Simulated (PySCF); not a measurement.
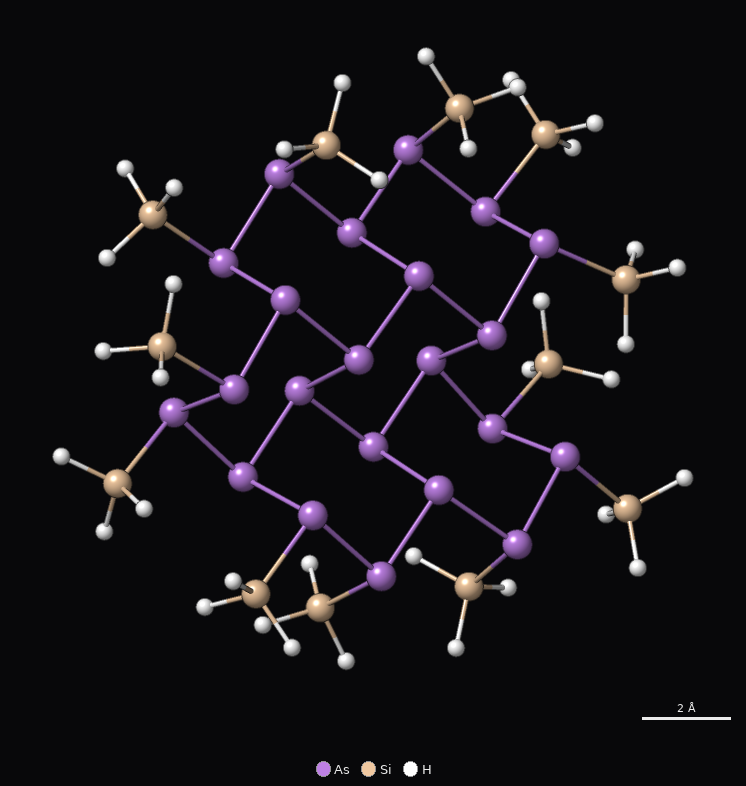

Figure 1. The structure (ball-and-stick view, seen at a tilt). Bond lengths as drawn: As–As 2.45 to 2.53 Å, As–Si 2.29 to 2.34 Å and H–Si 1.47 to 1.49 Å.

# NMR shielding calculation, with input and output: Si$_{12}$As$_{22}$H$_{36}$

System: Si$_{12}$As$_{22}$H$_{36}$.
Method: GIAO KT3/pcSseg-1 NMR shielding, non-relativistic, gas phase (PySCF 2.14.0).

The geometry comes from this level: GFN2-xTB. Figures and captions count atoms from 1; the log counts them from 0 in places.

### The input
```
{"job": {"kind": "nmr", "xc": "KT3", "basis": "pcSseg-1", "pop": false}, "charge": 0, "multiplicity": 1}
As    -0.394949    -1.260125    -1.989831
As    -2.272272    -1.222296    -0.315316
As    -3.900299    -1.427085    -2.161698
As    -0.389426    -1.087280     2.954218
As    -2.311702    -1.183180     4.537962
As    -4.115099    -0.983803     2.817396
As    -0.376215     1.080869    -2.926548
As    -2.305977     1.185911    -4.503781
As    -4.106556     0.950311    -2.787710
As    -0.415879     1.255266     2.009106
As    -2.285431     1.208561     0.323750
As    -3.919205     1.394474     2.170514
As     5.129566    -1.156741    -0.266876
As     3.390425    -1.198078    -2.045976
As     1.522727    -1.197294    -0.372113
As     3.236491    -1.162935     2.864195
As     1.476794    -1.033274     4.625336
As     3.280719     1.159210    -2.894525
As     1.471230     1.013903    -4.606460
As     5.096736     1.223299     0.317641
As     3.359065     1.212952     2.087933
As     1.508870     1.209902     0.397739
Si    -5.878074    -1.699286    -1.011808
H     -6.338757    -3.077546    -1.247412
H     -6.905568    -0.773529    -1.514339
H     -5.778783    -1.544685     0.461833
Si    -2.352604     0.923663     5.545634
H     -1.692689     1.988554     4.753422
H     -1.688679     0.795816     6.852064
H     -3.745794     1.335530     5.805167
Si    -5.864924    -0.724690     4.309034
H     -5.522103    -1.327227     5.608840
H     -7.064609    -1.404862     3.786477
H     -6.257463     0.679510     4.537897
Si    -2.331030    -0.907102    -5.529881
H     -1.669465    -1.975895    -4.742720
H     -1.661333    -0.765900    -6.831791
H     -3.720968    -1.324869    -5.798361
Si    -5.849093     0.705592    -4.282730
H     -5.496330     1.310318    -5.577955
H     -7.046742     1.386936    -3.760107
H     -6.245940    -0.695290    -4.518713
Si    -5.895015     1.654149     1.013666
H     -5.783578     1.495066    -0.458615
H     -6.364424     3.030147     1.243135
H     -6.920321     0.725762     1.514108
Si     7.005947    -1.068634    -1.585020
H      6.878752    -1.974902    -2.737016
H      8.147904    -1.527963    -0.781683
H      7.328284     0.281322    -2.081433
Si     5.066868    -1.134053     4.283288
H      6.271780    -1.434443     3.485779
H      4.919868    -2.185884     5.302447
H      5.306047     0.142342     4.981871
Si     1.671173     1.179112     5.373759
H      1.054172     2.203980     4.496353
H      3.099218     1.514895     5.528477
H      1.070677     1.259517     6.715113
Si     5.034579     1.023981    -4.415085
H      6.186406     1.794142    -3.907941
H      4.636267     1.612919    -5.706051
H      5.508620    -0.349697    -4.671045
Si     1.678775    -1.197428    -5.351749
H      1.080425    -2.223886    -4.463927
H      3.110200    -1.512274    -5.516086
H      1.066014    -1.291603    -6.686521
Si     6.984904     1.254748     1.628328
H      6.704746     1.599069     3.031418
H      7.881488     2.287862     1.088980
H      7.716067    -0.022192     1.612948
```

The first line tells a small driver script what to run in PySCF; the rest is the geometry in Å.

Launch command:
```bash
OMP_NUM_THREADS=8 python <driver script> task.json out
```

### Output
```
start: PBE on a coarse grid of 305091 points
cycle   1  E = -52670.6371376094  dE = -1.541e+01  |g| = 3.643e+00  |ddm| = 1.030e+01
cycle   2  E = -52670.5110653460  dE =  1.261e-01  |g| = 3.270e+00  |ddm| = 3.235e+00
cycle   3  E = -52670.9639474118  dE = -4.529e-01  |g| = 8.739e-01  |ddm| = 2.881e+00
cycle   4  E = -52670.9631842022  dE =  7.632e-04  |g| = 8.480e-01  |ddm| = 2.389e+00
cycle   5  E = -52671.1992509270  dE = -2.361e-01  |g| = 1.051e-01  |ddm| = 1.348e+00
cycle   6  E = -52671.2018187308  dE = -2.568e-03  |g| = 6.512e-02  |ddm| = 2.836e-01
cycle   7  E = -52671.2028684700  dE = -1.050e-03  |g| = 3.315e-02  |ddm| = 1.340e-01
cycle   8  E = -52671.2032406277  dE = -3.722e-04  |g| = 1.016e-02  |ddm| = 6.461e-02
cycle   9  E = -52671.2032607498  dE = -2.012e-05  |g| = 4.579e-03  |ddm| = 2.085e-02
final grid: 574716 points
cycle  10  E = -52892.5415553442  dE = -1.049e-01  |g| = 2.128e+00  |ddm| = 1.990e+00
cycle  11  E = -52892.4718949519  dE =  6.966e-02  |g| = 2.245e+00  |ddm| = 2.732e+00
cycle  12  E = -52892.7615756832  dE = -2.897e-01  |g| = 3.011e-01  |ddm| = 1.798e+00
cycle  13  E = -52892.7781412803  dE = -1.657e-02  |g| = 1.986e-01  |ddm| = 7.280e-01
cycle  14  E = -52892.7908525082  dE = -1.271e-02  |g| = 5.850e-02  |ddm| = 3.347e-01
cycle  15  E = -52892.7919606288  dE = -1.108e-03  |g| = 1.368e-02  |ddm| = 1.046e-01
cycle  16  E = -52892.7920100717  dE = -4.944e-05  |g| = 8.633e-03  |ddm| = 3.321e-02
cycle  17  E = -52892.7920376304  dE = -2.756e-05  |g| = 3.265e-03  |ddm| = 1.664e-02
cycle  18  E = -52892.7920205652  dE =  1.707e-05  |g| = 9.956e-04  |ddm| = 6.466e-03
cycle  19  E = -52892.7920300647  dE = -9.499e-06  |g| = 3.461e-04  |ddm| = 1.940e-03
cycle  20  E = -52892.7920240133  dE =  6.051e-06  |g| = 2.292e-04  |ddm| = 8.222e-04
cycle  21  E = -52892.7920214686  dE =  2.545e-06  |g| = 9.470e-05  |ddm| = 4.367e-04
converged SCF energy = -52892.7920214686

GIAO shielding tensors (ppm)
atom      isotropic    diamagn.    paramagn.     s11        s22        s33       span
  0 As    1062.435    2881.100   -1818.665    915.805   1038.868   1232.632    316.827
  1 As    1074.520    2882.500   -1807.979    994.956    998.029   1230.576    235.619
  2 As    1539.220    2887.506   -1348.286   1344.380   1557.712   1715.567    371.187
  3 As    1213.430    2883.611   -1670.182   1129.239   1194.312   1316.738    187.499
  4 As    1386.320    2884.242   -1497.922   1017.752   1490.853   1650.357    632.605
  5 As    1538.077    2886.359   -1348.282   1234.593   1643.553   1736.086    501.493
  6 As    1218.898    2883.622   -1664.723   1132.279   1204.820   1319.596    187.316
  7 As    1389.459    2884.279   -1494.819   1020.939   1493.151   1654.288    633.349
  8 As    1543.475    2886.490   -1343.015   1237.178   1652.882   1740.365    503.186
  9 As    1052.042    2881.028   -1828.985    921.437   1024.096   1210.594    289.156
 10 As    1074.139    2882.525   -1808.387    983.733   1001.565   1237.117    253.384
 11 As    1525.356    2887.364   -1362.008   1316.702   1554.718   1704.648    387.946
 12 As    1518.405    2887.349   -1368.944   1209.748   1541.156   1804.313    594.565
 13 As    1054.066    2884.586   -1830.520    968.685   1029.453   1164.061    195.376
 14 As    1063.394    2880.520   -1817.126    996.269   1028.917   1164.998    168.729
 15 As    1477.465    2886.016   -1408.552   1234.767   1498.986   1698.642    463.875
 16 As    1392.835    2885.208   -1492.373    994.923   1483.455   1700.127    705.204
 17 As    1492.753    2885.785   -1393.033   1247.582   1540.815   1689.862    442.280
 18 As    1387.780    2885.184   -1497.404    970.660   1478.297   1714.383    743.723
 19 As    1541.998    2887.421   -1345.424   1265.227   1582.127   1778.640    513.413
 20 As    1081.088    2885.012   -1803.924    980.529   1063.452   1199.284    218.755
 21 As    1057.527    2880.500   -1822.973    992.799   1012.819   1166.963    174.164
 22 Si     438.341     886.328    -447.986    417.458    427.067    470.500     53.042
 23 H       27.484      31.262      -3.778     22.657     24.418     35.377     12.721
 24 H       27.905      31.562      -3.656     23.682     26.388     33.646      9.965
 25 H       26.658      34.817      -8.159     18.840     27.999     33.135     14.295
 26 Si     444.563     884.781    -440.218    418.973    447.987    466.728     47.754
 27 H       26.195      32.832      -6.637     23.434     27.554     27.597      4.163
 28 H       27.660      31.769      -4.109     22.454     26.171     34.354     11.899
 29 H       27.472      32.271      -4.799     21.954     27.244     33.217     11.263
 30 Si     432.241     884.411    -452.170    402.091    412.351    482.282     80.191
 31 H       27.841      29.245      -1.404     22.577     26.022     34.923     12.346
 32 H       27.503      29.400      -1.897     22.128     25.016     35.367     13.239
 33 H       27.611      29.770      -2.159     23.215     25.668     33.949     10.734
 34 Si     444.472     884.906    -440.435    419.712    447.255    466.448     46.736
 35 H       26.234      32.942      -6.708     23.543     27.535     27.623      4.080
 36 H       27.668      31.879      -4.211     22.448     26.212     34.343     11.896
 37 H       27.474      32.290      -4.816     21.958     27.226     33.238     11.280
 38 Si     432.223     884.561    -452.338    401.688    412.722    482.257     80.569
 39 H       27.865      29.331      -1.467     22.585     26.085     34.924     12.338
 40 H       27.511      29.482      -1.971     22.116     25.023     35.394     13.279
 41 H       27.616      29.825      -2.210     23.195     25.659     33.993     10.797
 42 Si     438.661     886.348    -447.688    417.587    428.154    470.241     52.653
 43 H       26.629      34.879      -8.250     18.736     27.981     33.171     14.435
 44 H       27.491      31.287      -3.796     22.682     24.430     35.362     12.680
 45 H       27.920      31.583      -3.663     23.694     26.409     33.658      9.965
 46 Si     436.003     885.333    -449.331    404.822    417.914    485.271     80.449
 47 H       27.578      30.848      -3.270     22.649     25.910     34.174     11.525
 48 H       27.598      30.395      -2.796     22.018     25.046     35.731     13.712
 49 H       27.663      31.072      -3.409     23.742     26.255     32.992      9.251
 50 Si     442.320     885.531    -443.212    409.561    432.846    484.551     74.990
 51 H       27.567      32.473      -4.906     21.867     27.503     33.331     11.464
 52 H       27.793      30.419      -2.626     22.808     24.975     35.596     12.788
 53 H       27.634      31.363      -3.729     24.210     25.121     33.570      9.360
 54 Si     454.002     884.535    -430.533    416.825    469.243    475.940     59.115
 55 H       25.948      32.738      -6.790     22.862     27.176     27.806      4.944
 56 H       27.299      33.354      -6.055     21.506     27.870     32.521     11.015
 57 H       27.666      31.840      -4.174     22.321     25.975     34.702     12.381
 58 Si     430.994     885.231    -454.236    398.743    412.238    482.001     83.258
 59 H       27.452      31.557      -4.105     22.310     25.830     34.215     11.905
 60 H       27.757      30.135      -2.378     22.257     26.093     34.919     12.661
 61 H       27.574      31.719      -4.145     23.941     25.651     33.131      9.190
 62 Si     453.535     884.750    -431.215    414.667    468.972    476.966     62.299
 63 H       25.931      32.812      -6.881     22.844     27.119     27.830      4.986
 64 H       27.418      33.122      -5.704     21.630     28.125     32.498     10.868
 65 H       27.677      31.911      -4.234     22.298     26.042     34.691     12.393
 66 Si     435.780     885.427    -449.647    411.114    412.615    483.612     72.497
 67 H       27.669      30.686      -3.017     21.921     27.862     33.225     11.305
 68 H       27.631      30.002      -2.371     22.313     24.448     36.134     13.821
 69 H       27.667      31.033      -3.365     23.425     25.754     33.823     10.398
```

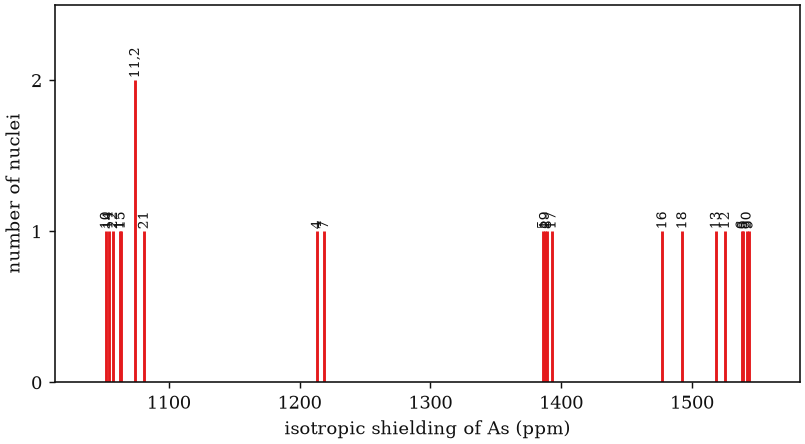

Figure 2. Isotropic shieldings of the arsenic nuclei in this fixed geometry, labelled by atom number; shielding grows to the right, so chemical shift grows to the left. The least shielded is As10 (1052.0 ppm), the most shielded As9 (1543.5 ppm).

### Results in brief

| quantity | value |
| --- | --- |
| outcome | converged |
| total energy | −52892.792021 hartree |
| HOMO | −5.26 eV |
| LUMO | −3.03 eV |
| dipole moment | 0.15 D |
| isotropic shielding, As | 1052.0 to 1543.5 ppm |
| isotropic shielding, Si | 431.0 to 454.0 ppm |
| isotropic shielding, H | 25.9 to 27.9 ppm |
| hardware | 8 CPU threads, shared host |
| wall time | 72 s (CPU time 6 min) |
| peak memory | 5.4 GiB |

### Remarks

Spin–orbit coupling is left out, which matters for the heavy atoms.

Hardware: 8 threads of Intel Xeon 6975P-C. The machine was shared with other jobs.
